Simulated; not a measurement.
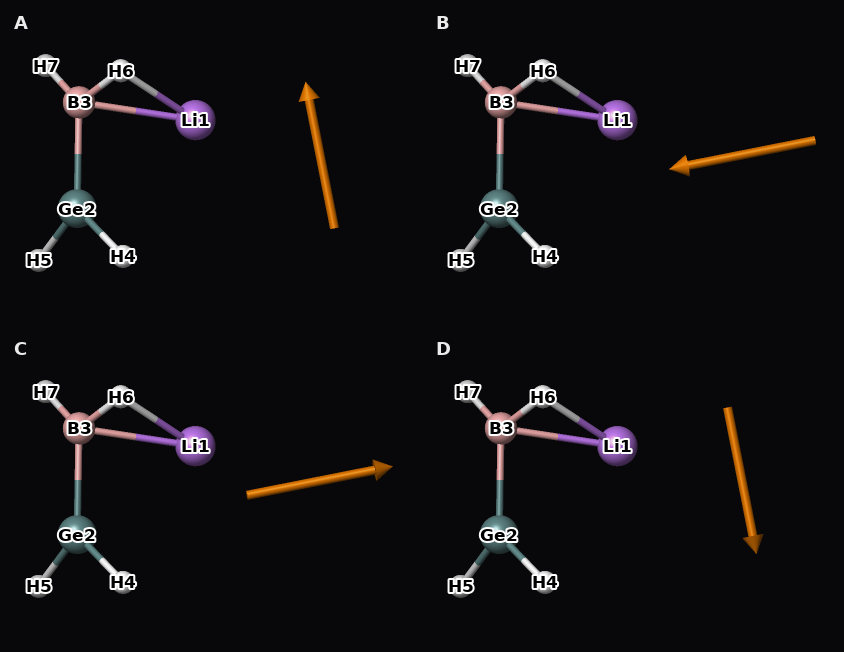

The same molecule four times, each with an arrow. The computed structure is the end point of a PBE-D4/def2-SVP optimisation. No frequency run is at hand to confirm it as a minimum. Properties computed with RKS PBE-D4/def2-SVP.

Question: Which arrow points along the dipole moment, from the negative to the positive end?

Answer: C. The dipole moment is 5.87 D; it points from the side of H5 to the side of Li1 (the outermost atoms at the two ends).

Timing: the run behind this (7 atoms in its input) took 22 s (wall time) on 2 threads of Arm Neoverse V2. The host was shared with other jobs. The program was a development build.
